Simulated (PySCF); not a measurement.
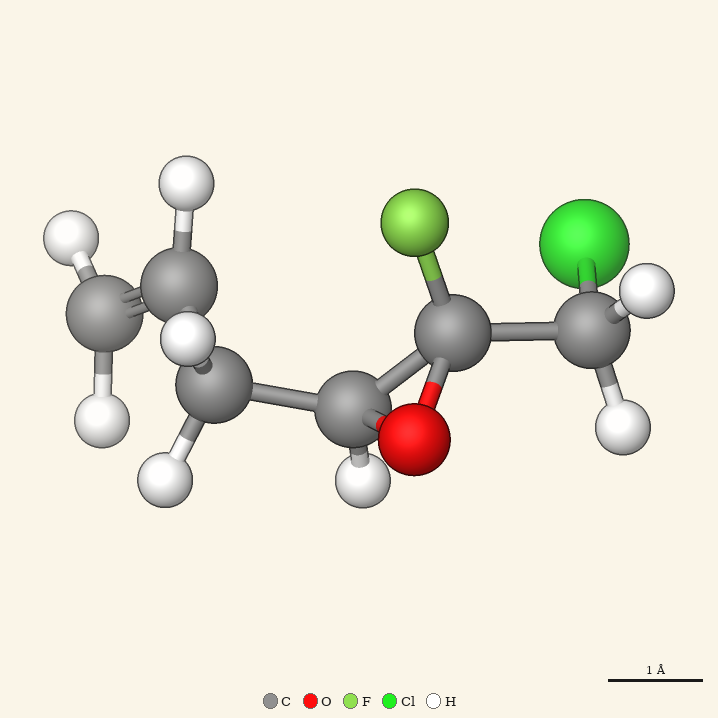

A ball-and-stick model of a molecule.

Geometry: a frame of a GFN2-xTB molecular-dynamics simulation, not a minimum.

> Count the atoms of each element.

C6H8ClFO, 17 atoms: 6 carbon, 8 hydrogen, 1 chlorine, 1 fluorine and 1 oxygen.

> How many bonds of each kind are drawn?

8 C–H, 5 C–C, 2 C–O, 1 C–F, 1 C–Cl.

> Name functional groups in it.

Among them: ether, alkene, C–F bond, C–Cl bond.

Time and hardware: the PBE0/pcSseg-1 NMR shielding run behind this (17 atoms in its input) took 91 s of wall time on one thread (processor not recorded).
